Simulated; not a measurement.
Geometry relaxation, with input and output: HF

- system: HF
- method: r2SCANh/def2-SVP, RKS, dispersion D3(BJ)-ATM

The atoms were displaced at random from an optimised geometry. Figures and captions count atoms from 1; the log counts them from 0 in places.

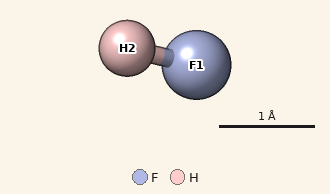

Figure 1. The input geometry (ball-and-stick view, seen at a tilt; atoms are numbered from 1 in the order of the input).

### Input file
```yaml
basis:
  gaussian:
    orbitals: def2-SVP
crystal:
  periodic: [false, false, false]
  atoms:
    - {symbol: F, position_ang: [-0.345151, 0.117135, -0.234158]}
    - {symbol: H, position_ang: [0.405598, -0.008681, 0.229743]}
hamiltonian:
  xc: {name: r2SCANh}
  dispersion: d3bjatm
relax: {}
```

Machine: 1 thread of Arm Neoverse V1, 24 GiB of memory available, shared host.

Launched with:
```bash
dft run run.yaml --threads 1 --pin off --max-ram 2610MiB --events-out events.jsonl --progress --plain --runs-dir runs
```

### The program's output
```
The last accepted step is kept in runs//last_step.txt (removed where the run ends without a failure and the disk answers)
Functional definition: r2SCANh
  name "r2SCANh"
  parameter a = 0.1
  parameter k0 = 0.174
  parameter k1 = 0.065
  parameter a1 = 4.9479
  exchange = (1 - a)*r2scan_x(k0 = k0, k1 = k1, a1 = a1) + a*exact_x
  correlation = r2scan_c
191 factors; integrals over basis functions are off by at most 3.1e-4 eV
mean field evaluation 1: about -2728.1811 eV, gradient 2.9e1 eV
mean field evaluation 2: about -2727.5898 eV, gradient 3.6e1 eV
mean field evaluation 4: about -2729.4153 eV, gradient 1.8e-1 eV
mean field evaluation 8: about -2729.4152 eV, gradient 4.4e-4 eV
mean field -2729.41516550 eV, -100.3041572682 hartree, gradient 3.1e-5 eV, S^2 0.000000; 0 other end points of the search recorded, 0 dependent functions left out
the calculation of the forces begins
reference -2729.41516809 eV, -100.3041573631 hartree; 5, 5 occupied and 14, 14 virtual orbitals, 191 factors
relax step   1: F+E_penalty+E_count = -2729.41588252 eV  Δ(F+E_penalty+E_count) = +0.000e0 eV  max|allowed force component| = 1.619e0 eV/Å  Δτ_max = 0.0000 Å  (19 SCF iters, accepted)
these checks for a lower state are left out or cut short: starts, cluster_reference, orbital_swaps, neighbouring_geometries, increment
191 factors; integrals over basis functions are off by at most 3.4e-4 eV
mean field evaluation 16: about -2729.4408 eV, gradient 1.1e-5 eV
mean field -2729.44077790 eV, -100.3050985065 hartree, gradient 1.8e-5 eV, S^2 0.000000; 0 other end points of the search recorded, 0 dependent functions left out
the calculation of the forces begins
reference -2729.44078060 eV, -100.3050986055 hartree; 5, 5 occupied and 14, 14 virtual orbitals, 191 factors
relax step   2: F+E_penalty+E_count = -2729.44149496 eV  Δ(F+E_penalty+E_count) = -2.561e-2 eV  max|allowed force component| = 2.478e-1 eV/Å  Δτ_max = 0.0118 Å  (19 SCF iters, accepted)
these checks for a lower state are left out or cut short: starts, cluster_reference, orbital_swaps, neighbouring_geometries, increment
191 factors; integrals over basis functions are off by at most 3.5e-4 eV
mean field -2729.44146760 eV, -100.3051238524 hartree, gradient 2.0e-5 eV, S^2 0.000000; 0 other end points of the search recorded, 0 dependent functions left out
the calculation of the forces begins
reference -2729.44147031 eV, -100.3051239522 hartree; 5, 5 occupied and 14, 14 virtual orbitals, 191 factors
relax step   3: F+E_penalty+E_count = -2729.44218467 eV  Δ(F+E_penalty+E_count) = -6.897e-4 eV  max|allowed force component| = 1.749e-2 eV/Å  Δτ_max = 0.0022 Å  (20 SCF iters, accepted)
these checks for a lower state are left out or cut short: starts, cluster_reference, orbital_swaps, neighbouring_geometries, increment
191 factors; integrals over basis functions are off by at most 3.5e-4 eV
mean field -2729.44147113 eV, -100.3051239821 hartree, gradient 2.6e-5 eV, S^2 0.000000; 0 other end points of the search recorded, 0 dependent functions left out
the calculation of the forces begins
reference -2729.44147384 eV, -100.3051240819 hartree; 5, 5 occupied and 14, 14 virtual orbitals, 191 factors
relax step   4: F+E_penalty+E_count = -2729.44218819 eV  Δ(F+E_penalty+E_count) = -3.529e-6 eV  max|allowed force component| = 3.597e-4 eV/Å  Δτ_max = 0.0002 Å  (14 SCF iters, accepted)
191 factors; integrals over basis functions are off by at most 3.5e-4 eV
mean field evaluation 32: about -2728.2073 eV, gradient 2.9e1 eV
```

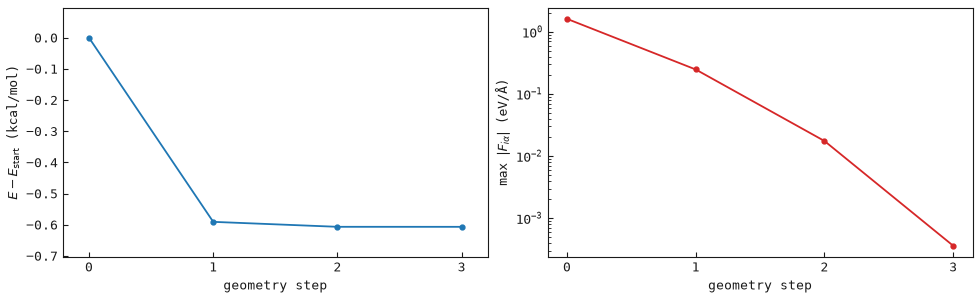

Figure 2. Progress of the relaxation, step by step (the first geometry is step 0 here and step 1 in the log). The energy falls by 0.61 kcal/mol in 3 geometry steps. The largest force component goes from 1.6 to 0.00036 eV/Å. The largest moves after the best rigid fit, 0.014 Å, are those of F1 and H2. By element the largest moves are F 0.014 Å, H 0.014 Å. Among the contacts that change: F1–H2 0.891 → 0.920 Å. (Atoms are counted from 1 in the order of the input.)

```
mean field -2729.44147113 eV, -100.3051239821 hartree, gradient 2.6e-5 eV, S^2 0.000000; 1 other end points of the search recorded, 0 dependent functions left out
the calculation of the forces begins
reference -2729.44147384 eV, -100.3051240819 hartree; 5, 5 occupied and 14, 14 virtual orbitals, 191 factors
Total energy: -2729.44219091 eV, -100.3051504335 hartree
Atom 0 at    -0.357093     0.119136    -0.241537 Å, force     0.000360    -0.000060     0.000222 eV/Å
Atom 1 at     0.417540    -0.010682     0.237122 Å, force    -0.000360     0.000060    -0.000222 eV/Å
Dipole moment:     0.328556    -0.055062     0.203021 e Å
```

### Trajectory as extended XYZ (Å, eV, eV/Å), 4 frames, from step=1 to step=4
```
2
Properties=species:S:1:pos:R:3:forces:R:3 step=1 energy=-2729.41588
F    -0.3452    0.1171   -0.2342   -1.6187   0.2713  -1.0002
H     0.4056   -0.0087    0.2297    1.6187  -0.2713   1.0002
2
Properties=species:S:1:pos:R:3:forces:R:3 step=2 energy=-2729.44150
F    -0.3551    0.1188   -0.2403   -0.2478   0.0415  -0.1531
H     0.4155   -0.0103    0.2359    0.2478  -0.0415   0.1531
2
Properties=species:S:1:pos:R:3:forces:R:3 step=3 energy=-2729.44218
F    -0.3569    0.1191   -0.2414   -0.0175   0.0029  -0.0108
H     0.4174   -0.0107    0.2370    0.0175  -0.0029   0.0108
2
Properties=species:S:1:pos:R:3:forces:R:3 step=4 energy=-2729.44219
F    -0.3571    0.1191   -0.2415    0.0004  -0.0001   0.0002
H     0.4175   -0.0107    0.2371   -0.0004   0.0001  -0.0002
```

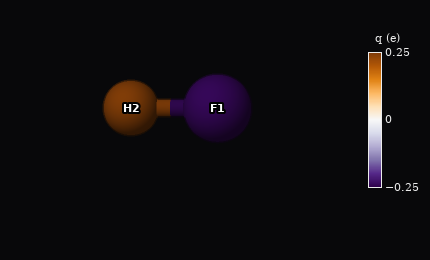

Figure 3. Mulliken charges, as the colour of each atom (ball-and-stick view, seen on its broad side; atoms are numbered from 1 in the order of the input). By element: F −0.24 and H +0.24 e.

### Summary

```tsv
quantity	value
outcome	converged
total energy	−100.305150 hartree
SCF energy	−100.305124 hartree
dispersion energy	−0.000026 hartree
basis functions	19
largest force	0.000 eV/Å
SCF solution under orbital rotations	stable
dipole moment	1.87 D
wall time	1.5 s
peak memory	0.082 GiB
```
